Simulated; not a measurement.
# Where in k electrons pass: Pd(111) / 3 x (3 Al(111), 3 Pd(111)) / Pd(111)

Electrons pass Pd(111) / 3 x (3 Al(111), 3 Pd(111)) / Pd(111) along the stacking direction (PBE). Each point is one wave vector in the plane, which is kept on the way through; one spin is counted, at 0.01 eV from the Fermi level. The mesh has 30 × 30 points. All parts share one lattice in the plane, so those that would have another are stretched or squeezed there. The atoms stand where they were built, without relaxation.

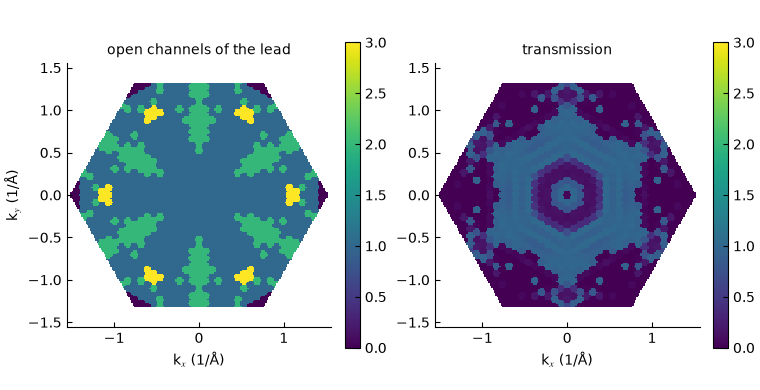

Averaged over the zone the lead offers 1.26 channels a cell and 0.45 passes, 36 %.

Values given without a source come from calculations.

Cost of the run (SCF and transmission, PBE, Al9Pd14, 23 atoms, k-mesh 16×16×1, cutoff 420 eV): 8.4 min of wall time on 4 threads of Arm Neoverse V2, shared host.
